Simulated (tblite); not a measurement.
**CH3BrO2Zn (charge −1): molecular dynamics**

- system: CH3BrO2Zn, charge −1, multiplicity 2
- method: GFN1-xTB, R-SCC (tblite 0.8.0)

The geometry comes from this level: GFN2-xTB.

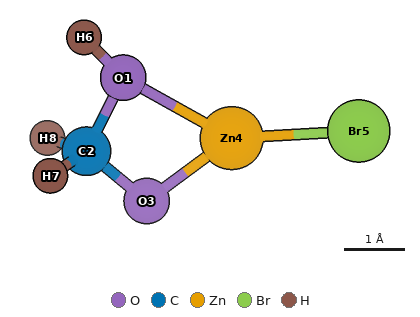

*The starting structure (ball-and-stick view, seen at a tilt; atoms are numbered from 1 in the order of the input). Sticks mark near contacts.*

Bond lengths as drawn: Br–Zn 2.23 Å, C–H 1.10 to 1.11 Å, C–O 1.34 to 1.44 Å, H–O 0.97 Å and O–Zn 1.77 to 2.15 Å.

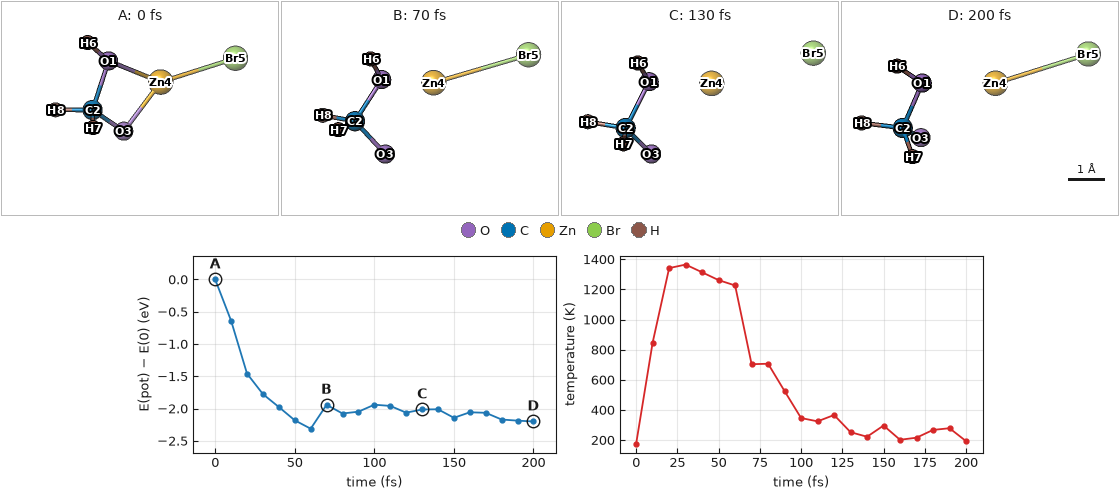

*Frames of the molecular dynamics (ball-and-stick, seen at a tilt) above the curves, on which the letters mark them.*

The trajectory kept here has 21 frames over 200 fs. The temperature starts at 177 K, ranges from 177 to 1365 K and averages 270 K over the second half. The potential energy ends 2.200 eV below its first value. After an unweighted best fit of the last frame on the first, the root-mean-square displacement is 0.82 Å, and Br5 has moved furthest (1.49 Å).

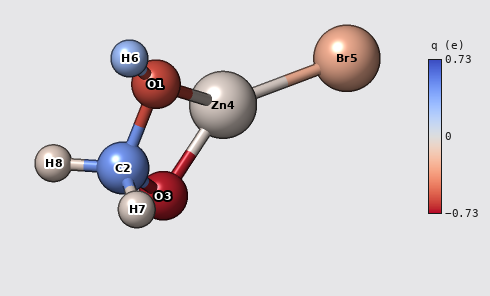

*Mulliken charges, as the colour of each atom (ball-and-stick view, seen at a tilt; atoms are numbered from 1 in the order of the input).*

By element: O −0.70 to −0.59, C +0.45, Zn −0.05, Br −0.26 and H −0.08 to +0.28 e.

The input and output of the run follow.

## Input file (script.py)
```python
"""GFN1-xTB molecular dynamics with ASE"""
import json
import numpy as np
from ase.io import read
from tblite.ase import TBLite
from ase.units import Debye
from ase import units
from ase.md.velocitydistribution import MaxwellBoltzmannDistribution, Stationary, ZeroRotation
from ase.md.langevin import Langevin

atoms = read("input.xyz")
start = atoms.get_positions()

atoms.calc = TBLite(method="GFN1-xTB", charge=-1, multiplicity=2, verbosity=0)
MaxwellBoltzmannDistribution(atoms, temperature_K=200, rng=np.random.default_rng(840))
Stationary(atoms)
ZeroRotation(atoms)
dyn = Langevin(atoms, timestep=0.5 * units.fs, temperature_K=100, friction=0.01 / units.fs, fixcm=False, rng=np.random.default_rng(840), trajectory="md.traj", logfile="-", loginterval=20)
dyn.run(400)
print(f"Potential energy: {atoms.get_potential_energy():.6f} eV")
print(f"Dipole: {np.linalg.norm(atoms.get_dipole_moment()) / Debye:.4f} D")
print("Charges:", np.round(atoms.get_charges(), 4))
print("Final positions (angstrom):")
for a in atoms:
    print(f"{a.symbol:<2} {a.x:12.6f} {a.y:12.6f} {a.z:12.6f}")
json.dump(dict(energy=atoms.get_potential_energy(), forces=atoms.get_forces().tolist(), dipole=atoms.get_dipole_moment().tolist(), charges=atoms.get_charges().tolist(),
               symbols=atoms.get_chemical_symbols(), start=start.tolist(), final=atoms.positions.tolist()), open("results.json", "w"))
```

## File input.xyz
```
8

O     -0.209800     0.533780     0.805000
C      0.558600    -0.644360     0.485990
O      0.365060    -0.879980    -0.822230
Zn    -0.854080     0.340720    -1.239570
Br    -1.540700     1.799740    -2.785180
H     -0.147000     0.768850     1.740240
H      1.622490    -0.438940     0.697580
H      0.205430    -1.479810     1.118170
```

Launched with:
```bash
python script.py
```

## The program's output
```
Time[ps]      Etot[eV]     Epot[eV]     Ekin[eV]    T[K]
0.0000        -488.4179    -488.6005       0.1826   176.6
0.0100        -488.3633    -489.2399       0.8766   847.7
0.0200        -488.6710    -490.0585       1.3875  1341.8
0.0300        -488.9644    -490.3762       1.4117  1365.2
0.0400        -489.2176    -490.5762       1.3586  1313.8
0.0500        -489.4771    -490.7820       1.3049  1261.9
0.0600        -489.6437    -490.9120       1.2683  1226.5
0.0700        -489.8143    -490.5421       0.7278   703.8
0.0800        -489.9454    -490.6765       0.7310   706.9
0.0900        -490.1054    -490.6484       0.5430   525.1
0.1000        -490.1821    -490.5403       0.3582   346.4
0.1100        -490.2233    -490.5589       0.3356   324.5
0.1200        -490.2845    -490.6635       0.3790   366.5
0.1300        -490.3532    -490.6143       0.2612   252.6
0.1400        -490.3814    -490.6112       0.2299   222.3
0.1500        -490.4363    -490.7430       0.3067   296.6
0.1600        -490.4487    -490.6577       0.2090   202.1
0.1700        -490.4420    -490.6655       0.2234   216.1
0.1800        -490.4933    -490.7699       0.2766   267.5
0.1900        -490.4986    -490.7871       0.2885   278.9
0.2000        -490.6003    -490.8003       0.2000   193.4
Potential energy: -490.800261 eV
Dipole: 5.9890 D
Charges: [-0.5928  0.4533 -0.6952 -0.0488 -0.2625  0.283  -0.0571 -0.0798]
Final positions (angstrom):
O      0.727870     0.039514     1.819988
C      1.302666    -1.186418     1.341533
O      0.805783    -1.448461     0.162762
Zn    -1.219939     0.091436    -1.617462
Br    -1.763564     2.272504    -3.170905
H      0.589874    -0.052850     2.766194
H      2.439819    -1.034975     1.304279
H      1.048366    -1.985053     2.134164
```

## Trajectory as extended XYZ (Å, eV, eV/Å), 21 frames, from step=0 to step=400
```
8
Properties=species:S:1:pos:R:3:forces:R:3 step=0 time_fs=0.0 energy=-488.60051 temperature=176.6
O    -0.2098    0.5338    0.8050    0.4598   0.7509   2.1408
C     0.5586   -0.6444    0.4860   -0.3947  -0.0150  -1.9012
O     0.3651   -0.8800   -0.8222    3.0538  -2.5520   1.0697
Zn   -0.8541    0.3407   -1.2396   -2.8812  -0.9172   0.5402
Br   -1.5407    1.7997   -2.7852   -0.8638   3.0059  -3.1035
H    -0.1470    0.7689    1.7402    0.0830  -0.0707   0.1582
H     1.6225   -0.4389    0.6976    0.5643   0.0708   0.5347
H     0.2054   -1.4798    1.1182   -0.0213  -0.2729   0.5612
8
Properties=species:S:1:pos:R:3:forces:R:3 step=20 time_fs=10.0 energy=-489.23991 temperature=847.7
O    -0.1703    0.5475    0.7989    0.4059   0.8363   1.9239
C     0.5429   -0.6668    0.4924    1.8387  -0.1574  -0.0648
O     0.4921   -0.9507   -0.7862    1.7673  -1.5381   0.9996
Zn   -0.8825    0.3381   -1.2462   -1.9587  -1.6304   0.5802
Br   -1.5450    1.8141   -2.8004   -0.8238   2.8594  -2.8575
H    -0.0432    0.6635    1.7505   -0.1156   0.2547  -0.0300
H     1.6575   -0.4925    0.9026   -0.8694  -0.0526  -0.4307
H     0.1437   -1.4114    1.2261   -0.2443  -0.5718  -0.1206
8
Properties=species:S:1:pos:R:3:forces:R:3 step=40 time_fs=20.0 energy=-490.05852 temperature=1341.8
O    -0.1237    0.6002    0.8878    0.4756  -0.3399   0.3913
C     0.5943   -0.7090    0.5102    0.9897  -1.2006   1.6591
O     0.7137   -1.0986   -0.7218    0.1155   0.5944   0.3868
Zn   -0.9409    0.3156   -1.2431   -1.0938  -1.3610   0.2119
Br   -1.5596    1.8537   -2.8486   -0.5010   1.8853  -1.8315
H    -0.0047    0.7298    1.8436    0.0641  -0.1660  -0.4864
H     1.6328   -0.5188    1.0090   -0.6792  -0.2933  -0.0399
H     0.0212   -1.5077    1.1736    0.6291   0.8811  -0.2913
8
Properties=species:S:1:pos:R:3:forces:R:3 step=60 time_fs=30.0 energy=-490.37615 temperature=1365.2
O    -0.0660    0.6419    0.9800    1.0694  -0.9889  -0.0141
C     0.6917   -0.8097    0.5960   -0.5930  -1.0512  -0.3382
O     0.9235   -1.2174   -0.6434   -0.7958   1.5400   2.0008
Zn   -1.0072    0.2763   -1.2465   -0.5030  -0.8592   0.0107
Br   -1.5786    1.9116   -2.9000   -0.2234   1.0005  -0.9219
H     0.1114    0.7470    1.9328   -0.0813  -0.0876  -0.6941
H     1.6075   -0.6726    1.1853    0.4178   0.1001   0.4152
H    -0.0440   -1.4737    1.1985    0.7092   0.3462  -0.4584
8
Properties=species:S:1:pos:R:3:forces:R:3 step=80 time_fs=40.0 energy=-490.57619 temperature=1313.8
O     0.0246    0.6241    1.0371    0.8568  -0.9607   0.0796
C     0.8097   -0.9370    0.6743   -0.9160   0.6445   1.9212
O     1.0818   -1.2524   -0.4882    0.2058   0.4619  -1.8614
Zn   -1.0716    0.2274   -1.2536   -0.1819  -0.3286  -0.0474
Br   -1.5960    1.9755   -2.9533   -0.0554   0.3729  -0.3136
H     0.2716    0.7206    1.9747   -0.2663   0.0857  -0.6952
H     1.6147   -0.7698    1.3916    0.9842   0.1439   0.4557
H     0.0405   -1.5286    1.1879   -0.6272  -0.4195   0.4609
8
Properties=species:S:1:pos:R:3:forces:R:3 step=100 time_fs=50.0 energy=-490.78199 temperature=1261.9
O     0.1464    0.5397    1.0634    0.8019  -1.4233   0.3308
C     0.8780   -1.0019    0.8581    1.4431   1.7816  -2.1286
O     1.2209   -1.2437   -0.3805   -0.9193   0.5667   1.2793
Zn   -1.1305    0.1761   -1.2637    0.0900  -0.1200  -0.1434
Br   -1.6126    2.0364   -3.0028    0.0113   0.0340   0.0022
H     0.3730    0.7849    1.9727   -0.1350  -0.0112  -0.4419
H     1.7522   -0.8802    1.5434   -0.1112   0.0383   0.2841
H     0.1316   -1.6232    1.2829   -1.1807  -0.8660   0.8177
8
Properties=species:S:1:pos:R:3:forces:R:3 step=120 time_fs=60.0 energy=-490.91201 temperature=1226.5
O     0.3021    0.3930    1.0869   -0.1715   0.0483   0.0131
C     0.9534   -1.0050    0.9674   -0.0066   0.7276   1.6774
O     1.3083   -1.2015   -0.2347   -0.1097  -0.5550  -0.7326
Zn   -1.1783    0.1305   -1.2671    0.2312   0.0186  -0.1804
Br   -1.6261    2.0966   -3.0461    0.0353  -0.1400   0.1581
H     0.3857    0.8817    1.9070    0.2474  -0.3255   0.1663
H     1.8040   -1.0049    1.7736   -0.3481   0.2682  -0.6194
H     0.1668   -1.6711    1.4678    0.1221  -0.0421  -0.4824
8
Properties=species:S:1:pos:R:3:forces:R:3 step=140 time_fs=70.0 energy=-490.54213 temperature=703.8
O     0.4410    0.2719    1.1171   -1.4754   2.1828   0.9718
C     1.0107   -0.9833    1.1177    0.1261  -2.1591  -0.9816
O     1.3793   -1.1943   -0.1309    0.6086  -1.1297  -0.4708
Zn   -1.2224    0.0926   -1.2725    0.3209   0.1027  -0.1884
Br   -1.6382    2.1542   -3.0829    0.0402  -0.2417   0.2394
H     0.5508    0.7217    1.9443   -0.0079   0.4017   0.6308
H     1.8961   -0.9897    1.8891   -0.8470  -0.2268  -0.5141
H     0.1739   -1.8038    1.4476    1.2345   1.0701   0.3129
8
Properties=species:S:1:pos:R:3:forces:R:3 step=160 time_fs=80.0 energy=-490.67647 temperature=706.9
O     0.5054    0.2752    1.2097   -0.9281   0.2711   0.2454
C     1.0777   -1.0509    1.1816    0.7790   0.1112  -0.7063
O     1.4622   -1.2552   -0.0715   -0.6051  -1.1972   0.6571
Zn   -1.2546    0.0620   -1.2804    0.3489   0.2310  -0.1738
Br   -1.6471    2.1993   -3.1140    0.0418  -0.3461   0.3108
H     0.6463    0.6626    2.0579    0.0295   0.5089   0.8015
H     1.9431   -1.0247    1.9162    0.1972   0.0657  -0.1224
H     0.3647   -1.7833    1.7424    0.1368   0.3554  -1.0123
8
Properties=species:S:1:pos:R:3:forces:R:3 step=180 time_fs=90.0 energy=-490.64838 temperature=525.1
O     0.5235    0.3214    1.3634   -0.1791  -0.9964  -1.2558
C     1.1959   -1.1068    1.1815   -0.3084   1.6030   0.2514
O     1.5131   -1.3588   -0.0138    0.1719  -0.0576  -1.9479
Zn   -1.2767    0.0348   -1.2925    0.3160   0.3431  -0.1578
Br   -1.6542    2.2374   -3.1402    0.0483  -0.4162   0.3519
H     0.7057    0.7228    2.1924    0.3425   0.2437   0.9383
H     2.0604   -1.0385    1.8574    0.4395   0.0071   0.8065
H     0.4390   -1.7646    1.5798   -0.8308  -0.7268   1.0134
8
Properties=species:S:1:pos:R:3:forces:R:3 step=200 time_fs=100.0 energy=-490.54034 temperature=346.4
O     0.5532    0.3264    1.4978    0.5983  -1.0849  -1.1089
C     1.2536   -1.0820    1.2206   -0.5388   0.2215  -0.2601
O     1.5429   -1.4515   -0.0022   -0.5855   1.1652   1.0371
Zn   -1.2929    0.0160   -1.3100    0.2770   0.3704  -0.1903
Br   -1.6607    2.2694   -3.1551    0.0510  -0.4520   0.3676
H     0.8764    0.6109    2.3497    0.0811   0.1144   0.1799
H     2.0775   -1.0604    1.9579    0.8722   0.3313  -0.0972
H     0.5392   -1.7251    1.7521   -0.7555  -0.6660   0.0719
8
Properties=species:S:1:pos:R:3:forces:R:3 step=220 time_fs=110.0 energy=-490.55892 temperature=324.5
O     0.6072    0.2738    1.5700    0.2435  -0.8174  -0.7796
C     1.2775   -1.0702    1.2779    0.4002  -0.6537   0.3562
O     1.5322   -1.4755    0.0595   -1.0299   1.0330   0.2846
Zn   -1.3072    0.0030   -1.3305    0.2682   0.3570  -0.1876
Br   -1.6757    2.2912   -3.1653    0.0502  -0.4546   0.3598
H     0.9935    0.5203    2.4135   -0.1316   0.2125  -0.0115
H     2.2709   -0.9151    1.8339   -0.5164  -0.3486   0.2146
H     0.6064   -1.8226    1.8723    0.7158   0.6717  -0.2364
8
Properties=species:S:1:pos:R:3:forces:R:3 step=240 time_fs=120.0 energy=-490.66351 temperature=366.5
O     0.6654    0.1909    1.5889   -0.3847   0.2867  -0.0160
C     1.3323   -1.0897    1.3519    0.6834  -0.5731   1.2793
O     1.4623   -1.4430    0.1185   -0.4434   0.1231  -0.0688
Zn   -1.3170    0.0000   -1.3510    0.2700   0.3339  -0.1415
Br   -1.6964    2.3082   -3.1742    0.0547  -0.4468   0.3488
H     0.9366    0.5486    2.4434   -0.0543  -0.1357  -0.2136
H     2.3600   -0.9303    1.9036   -0.5331  -0.2987  -0.4050
H     0.7849   -1.8729    2.0701    0.4074   0.7105  -0.7832
8
Properties=species:S:1:pos:R:3:forces:R:3 step=260 time_fs=130.0 energy=-490.61435 temperature=252.6
O     0.6934    0.1247    1.6023   -0.0306   1.0362   1.5918
C     1.4014   -1.1291    1.4513   -0.7564   0.1684  -1.7085
O     1.3652   -1.4134    0.1562    0.4190  -0.6638   0.0360
Zn   -1.3198    0.0012   -1.3707    0.2929   0.2936  -0.0870
Br   -1.7133    2.3157   -3.1855    0.0593  -0.4388   0.3402
H     0.8585    0.5292    2.4770   -0.1345  -0.2776  -0.5841
H     2.4336   -1.0149    1.8620    0.2102   0.0999   0.0696
H     0.8852   -1.8861    2.0890   -0.0600  -0.2180   0.3420
8
Properties=species:S:1:pos:R:3:forces:R:3 step=280 time_fs=140.0 energy=-490.61122 temperature=222.3
O     0.7011    0.1052    1.6645   -0.2107   0.8736   1.1809
C     1.4063   -1.1617    1.4490   -0.2206   1.1528  -0.5486
O     1.2982   -1.4302    0.1903    0.1793  -1.0552  -1.1571
Zn   -1.3171    0.0057   -1.3990    0.2646   0.2809  -0.0666
Br   -1.7281    2.3156   -3.1921    0.0653  -0.4330   0.3305
H     0.8372    0.5081    2.5379    0.0372  -0.3289  -0.3281
H     2.4583   -1.0200    1.7983    0.4894   0.2208   0.0444
H     1.0062   -1.8923    2.1612   -0.6046  -0.7109   0.5447
8
Properties=species:S:1:pos:R:3:forces:R:3 step=300 time_fs=150.0 energy=-490.74304 temperature=296.6
O     0.6979    0.1140    1.7678   -0.0913   0.1330   0.0542
C     1.3932   -1.1578    1.4277   -0.4437  -0.0204  -0.1348
O     1.2526   -1.5091    0.1753   -0.1820   0.2167   0.1849
Zn   -1.3053    0.0163   -1.4343    0.2358   0.2680  -0.0733
Br   -1.7358    2.3115   -3.1965    0.0729  -0.4350   0.3264
H     0.8962    0.4201    2.6636    0.0659  -0.2967  -0.2709
H     2.4585   -0.9791    1.7166    0.3462   0.0243   0.0575
H     1.0126   -1.9177    2.1898   -0.0039   0.1102  -0.1441
8
Properties=species:S:1:pos:R:3:forces:R:3 step=320 time_fs=160.0 energy=-490.65767 temperature=202.1
O     0.6905    0.1236    1.8414    0.3587  -0.3785  -0.2974
C     1.3828   -1.1294    1.3962   -0.5478  -1.2050  -0.1323
O     1.2061   -1.5777    0.1652   -0.2201   1.1509   0.6687
Zn   -1.2894    0.0330   -1.4748    0.2017   0.2512  -0.0830
Br   -1.7418    2.3101   -3.1934    0.0791  -0.4274   0.3127
H     1.0201    0.2138    2.7451   -0.2508   0.2242  -0.1622
H     2.4755   -0.9148    1.6270   -0.2539  -0.2163   0.0509
H     0.9879   -1.9116    2.1805    0.6331   0.6009  -0.3573
8
Properties=species:S:1:pos:R:3:forces:R:3 step=340 time_fs=170.0 energy=-490.66546 temperature=216.1
O     0.6957    0.1248    1.8781    0.1336  -0.4737  -0.6386
C     1.3583   -1.1486    1.3463    1.0177  -0.0502   1.9751
O     1.1401   -1.5820    0.1705   -0.8213   0.4858  -0.6496
Zn   -1.2734    0.0461   -1.5126    0.1606   0.2226  -0.0613
Br   -1.7471    2.3018   -3.1848    0.0813  -0.3972   0.2833
H     0.9688    0.1557    2.8029   -0.1197   0.0733  -0.1682
H     2.4727   -0.9275    1.5494   -0.1916   0.1436  -0.2285
H     1.1471   -1.8709    2.2306   -0.2606  -0.0043  -0.5121
8
Properties=species:S:1:pos:R:3:forces:R:3 step=360 time_fs=180.0 energy=-490.76994 temperature=267.5
O     0.7064    0.0947    1.8675    0.0617  -0.3876  -0.0459
C     1.3688   -1.1780    1.3818   -0.5287   0.7106  -1.5100
O     1.0252   -1.5464    0.1539   -0.2049   0.5453   0.3730
Zn   -1.2555    0.0612   -1.5530    0.2079   0.1452   0.0410
Br   -1.7548    2.2918   -3.1768    0.0811  -0.3598   0.2508
H     0.8124    0.1597    2.8252    0.0005  -0.1189  -0.2316
H     2.4514   -0.9172    1.4154    0.3842  -0.1588   0.3328
H     1.1328   -1.9426    2.1297   -0.0017  -0.3760   0.7899
8
Properties=species:S:1:pos:R:3:forces:R:3 step=380 time_fs=190.0 energy=-490.78706 temperature=278.9
O     0.7111    0.0440    1.8353    0.0494   0.6065  -0.0440
C     1.3506   -1.1876    1.3634   -0.9161  -0.0418  -0.2349
O     0.8994   -1.4866    0.1576    0.4553  -0.2321   0.1824
Zn   -1.2387    0.0760   -1.5888    0.2133   0.0908   0.1166
Br   -1.7596    2.2831   -3.1708    0.0787  -0.3112   0.2139
H     0.6690    0.1204    2.7853    0.0773  -0.2005   0.3413
H     2.4496   -1.0437    1.4591    0.5310   0.3530  -0.4698
H     1.1859   -1.9510    2.1845   -0.4889  -0.2647  -0.1055
8
Properties=species:S:1:pos:R:3:forces:R:3 step=400 time_fs=200.0 energy=-490.80026 temperature=193.4
O     0.7279    0.0395    1.8200    0.0658   0.9805   1.1820
C     1.3027   -1.1864    1.3415   -0.3017  -0.2360  -0.5185
O     0.8058   -1.4485    0.1628   -0.0589  -0.7305  -1.2864
Zn   -1.2199    0.0914   -1.6175    0.2239   0.0317   0.1817
Br   -1.7636    2.2725   -3.1709    0.0731  -0.2648   0.1785
H     0.5899   -0.0529    2.7662   -0.1148   0.1714   0.0788
H     2.4398   -1.0350    1.3043   -0.3351  -0.2160   0.3312
H     1.0484   -1.9850    2.1342    0.4477   0.2638  -0.1472
```

## Key numbers

- outcome: finished
- mean temperature over the second half: 270 K
- trajectory: 21 frames kept, 200 fs
- potential energy (last step): −18.036577 hartree
- largest force (last step): 1.537 eV/Å
- hardware: 1 thread of Arm Neoverse N1, 24 GiB of memory available, shared host
- wall time: 3 s
- peak memory: 0.11 GiB

## Remarks

So short a trajectory is not equilibrated.
